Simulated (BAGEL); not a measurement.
**A workflow on Si2H4F2 (SMILES F[SiH2][SiH2]F)**

Aim: the energy (HF/def2-SVP), then a single-point energy (NEVPT2(2,2)/def2-SVP) of Si2H4F2. 

The calculation is run with BAGEL 1.2.2.

2 further runs of the same task are left out: 2 set aside as unsound or not needed.

### 1 Starting point

The species is Si2H4F2 (8 atoms), meant as a singlet with charge 0. As SMILES, `F[SiH2][SiH2]F`. The Si3–H8 distance was set to 1.708 Å, away from the relaxed value.

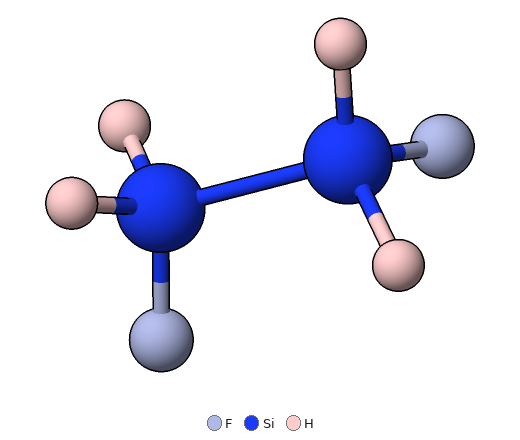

Viewed from a chosen angle; fluorine light blue, silicon blue, hydrogen pink.

### 2 The energy at HF/def2-SVP (density fitting with svp-jkfit) (run 1)

Input file job.json:

```json
{ "bagel" : [

{
  "title" : "molecule",
  "basis" : "svp",
  "df_basis" : "svp-jkfit",
  "angstrom" : "false",
  "geometry" : [
    { "atom" : "F", "xyz" : [    -3.41940273,     2.51450738,    -0.77455716 ] },
    { "atom" : "Si", "xyz" : [    -0.43930463,     2.36767566,    -0.23239474 ] },
    { "atom" : "Si", "xyz" : [     0.91449516,    -1.86096449,    -0.17249042 ] },
    { "atom" : "F", "xyz" : [     0.76785242,    -3.05602729,    -2.95586803 ] },
    { "atom" : "H", "xyz" : [     0.87953523,     3.85318936,    -2.21547333 ] },
    { "atom" : "H", "xyz" : [     0.04824471,     3.53099106,     2.27942923 ] },
    { "atom" : "H", "xyz" : [     3.59072530,    -1.96376559,     0.68034298 ] },
    { "atom" : "H", "xyz" : [    -0.90158833,    -3.66965916,     1.78919269 ] }
  ]
},

{ "title" : "hf" },

{ "title" : "print", "file" : "orbitals.molden", "orbitals" : "true" }

]}
```

Launch:

```console
$ BAGEL_NUM_THREADS=1 BAGEL job.json > job.out
```

Output:

```text
* using 1 threads per process

  ===============================================================
  ===============================================================

  *** Geometry ***

  { "atom" : "F", "xyz" : [     -3.419403,      2.514507,     -0.774557 ] },
  { "atom" : "Si", "xyz" : [     -0.439305,      2.367676,     -0.232395 ] },
  { "atom" : "Si", "xyz" : [      0.914495,     -1.860964,     -0.172490 ] },
  { "atom" : "F", "xyz" : [      0.767852,     -3.056027,     -2.955868 ] },
  { "atom" : "H", "xyz" : [      0.879535,      3.853189,     -2.215473 ] },
  { "atom" : "H", "xyz" : [      0.048245,      3.530991,      2.279429 ] },
  { "atom" : "H", "xyz" : [      3.590725,     -1.963766,      0.680343 ] },
  { "atom" : "H", "xyz" : [     -0.901588,     -3.669659,      1.789193 ] },

  Number of auxiliary basis functions:      482

  Since a DF basis is specified, we compute 2- and 3-index integrals:
    o Being stored without compression. Storage requirement is 0.027 GB

  Number of basis functions:       84
  Number of electrons      :       50

    * METHOD: MOLECULE                             0.23

  *** RHF ***

  === Nuclear Repulsion ===
   220.6509894664

      * DIIS with orbital gradients will be used.

  === RHF iteration (svp) ===
      0       -778.57569526          0.01979677           0.08
      1       -778.72215914          0.01307600           0.07
      2       -778.81056081          0.00116338           0.07
      3       -778.81182376          0.00016711           0.07
      4       -778.81184880          0.00003325           0.07
      5       -778.81184994          0.00000910           0.07
      6       -778.81185000          0.00000431           0.07
      7       -778.81185002          0.00000104           0.07
      8       -778.81185002          0.00000041           0.07
      9       -778.81185002          0.00000013           0.07
     10       -778.81185002          0.00000003           0.07
     11       -778.81185002          0.00000001           0.07
    * SCF iteration converged.

    * Permanent dipole moment:
           (   -0.662375,    -0.308564,    -0.539153) a.u.

    * METHOD: HF                                   1.02

    * METHOD: PRINT                                0.02

  ===============================================================
```

Wall time 1.4 s (1 thread of Arm Neoverse V1, shared host); peak memory 0.15 GiB.

### 3 The energy at NEVPT2(2,2)/def2-SVP (density fitting with svp-jkfit) (run 2)

Input file input.json:

```json
{ "bagel" : [

{
  "title" : "molecule",
  "basis" : "svp",
  "df_basis" : "svp-jkfit",
  "geometry" : [
    { "atom" : "F", "xyz" : [    -3.41940273,     2.51450738,    -0.77455716 ] },
    { "atom" : "Si", "xyz" : [    -0.43930463,     2.36767566,    -0.23239474 ] },
    { "atom" : "Si", "xyz" : [     0.91449516,    -1.86096449,    -0.17249042 ] },
    { "atom" : "F", "xyz" : [     0.76785242,    -3.05602729,    -2.95586803 ] },
    { "atom" : "H", "xyz" : [     0.87953523,     3.85318936,    -2.21547333 ] },
    { "atom" : "H", "xyz" : [     0.04824471,     3.53099106,     2.27942923 ] },
    { "atom" : "H", "xyz" : [     3.59072530,    -1.96376559,     0.68034298 ] },
    { "atom" : "H", "xyz" : [    -0.90158833,    -3.66965916,     1.78919269 ] }
  ]
},

{ "title" : "hf" },

{ "title" : "casscf", "nstate" : 1, "nact" : 2, "nclosed" : 24, "active" : [24, 27], "maxiter" : 200, "natocc" : true },

{ "title" : "nevpt2", "nstate" : 1, "nact" : 2, "nclosed" : 24, "active" : [24, 27], "maxiter" : 200, "natocc" : true, "ncore" : 12 },

{ "title" : "print", "file" : "orbitals.molden", "orbitals" : true }

]}
```

Launch:

```console
$ BAGEL_NUM_THREADS=1 BAGEL input.json > input.out
```

Output:

```text
* using 1 threads per process

  ===============================================================
  ===============================================================

  *** Geometry ***

  { "atom" : "F", "xyz" : [     -3.419403,      2.514507,     -0.774557 ] },
  { "atom" : "Si", "xyz" : [     -0.439305,      2.367676,     -0.232395 ] },
  { "atom" : "Si", "xyz" : [      0.914495,     -1.860964,     -0.172490 ] },
  { "atom" : "F", "xyz" : [      0.767852,     -3.056027,     -2.955868 ] },
  { "atom" : "H", "xyz" : [      0.879535,      3.853189,     -2.215473 ] },
  { "atom" : "H", "xyz" : [      0.048245,      3.530991,      2.279429 ] },
  { "atom" : "H", "xyz" : [      3.590725,     -1.963766,      0.680343 ] },
  { "atom" : "H", "xyz" : [     -0.901588,     -3.669659,      1.789193 ] },

  Number of auxiliary basis functions:      482

  Since a DF basis is specified, we compute 2- and 3-index integrals:
    o Being stored without compression. Storage requirement is 0.027 GB

  Number of basis functions:       84
  Number of electrons      :       50

    * METHOD: MOLECULE                             0.22

  *** RHF ***

  === Nuclear Repulsion ===
   220.6509894664

      * DIIS with orbital gradients will be used.

  === RHF iteration (svp) ===
      0       -778.57569526          0.01979677           0.07
      1       -778.72215914          0.01307600           0.07
      2       -778.81056081          0.00116338           0.07
      3       -778.81182376          0.00016711           0.07
      4       -778.81184880          0.00003325           0.07
      5       -778.81184994          0.00000910           0.07
      6       -778.81185000          0.00000431           0.07
      7       -778.81185002          0.00000104           0.07
      8       -778.81185002          0.00000041           0.07
      9       -778.81185002          0.00000013           0.07
     10       -778.81185002          0.00000003           0.07
     11       -778.81185002          0.00000001           0.07
    * SCF iteration converged.

    * Permanent dipole moment:
           (   -0.662375,    -0.308564,    -0.539153) a.u.

    * METHOD: HF                                   1.03

  ---------------------------
      CASSCF calculation
  ---------------------------

    ==== Active orbitals : =====
         Orbital 24
         Orbital 27
    ============================

    * nstate   :      1
    * nclosed  :     24
    * nact     :      2
    * nvirt    :     58
  === CASSCF iteration (svp) ===

    * Using the second-order algorithm

      0  0      -778.81223517     9.02e-05      0.02

      1  0      -778.82045774     9.02e-04      0.36

      2  0      -778.82735538     9.19e-04      0.37

      3  0      -778.82943847     1.27e-04      0.40

      4  0      -778.82948057     3.76e-05      0.39

      5  0      -778.82948159     9.74e-06      0.40

      6  0      -778.82948163     2.36e-06      0.40

      7  0      -778.82948163     5.56e-07      0.42

      8  0      -778.82948163     1.29e-07      0.39

      9  0      -778.82948163     2.97e-08      0.38

     10  0      -778.82948163     6.82e-09      0.33

    * Second-order optimization converged. *

     guess   0:   closed 1.                   open ..

  === FCI iteration ===

      0  0      -778.81152084     6.97e-02      0.00
      1  0      -778.82947373     1.15e-03      0.00
      2  0 *    -778.82948163     1.89e-15      0.00

     * ci vector, state   0, <S^2> = 0.0000
       2.     0.9918041208
       .2    -0.1277677034

    * METHOD: CASSCF                               4.02

    * freezing 12 orbitals

  === DF-NEVPT2 calculation ===

    * 3-index integral transformation done
    * assembly done

      NEVPT2 correlation energy:   -0.5462614663      0.17

          (+0)     -0.5149896333
          (+0)'    -0.0034701678
          (+1)     -0.0071604592
          (+1)'    -0.0000000000
          (+2)     -0.0001802144
          (-1)     -0.0122857657
          (-1)'     0.0000000000
          (-2)     -0.0081752259

      NEVPT2 total energy:       -779.3757430987

    * METHOD: NEVPT2                               0.30

    * METHOD: PRINT                                0.02

  ===============================================================
```

Wall time 5.7 s (1 thread of Arm Neoverse V1, shared host); peak memory 0.15 GiB.

### 4 Outcome

| quantity | value |
| --- | --- |
| run 1, HF/def2-SVP: total energy | -778.81185 Eh |
| run 1, HF/def2-SVP: dipole moment | 2.31 D |
| run 1, HF/def2-SVP: HOMO energy | -11.45 eV |
| run 1, HF/def2-SVP: LUMO energy | 2.68 eV |
| run 1, HF/def2-SVP: HOMO–LUMO gap | 14.13 eV |
| run 2, NEVPT2(2,2)/def2-SVP: total energy | -779.37574 Eh |
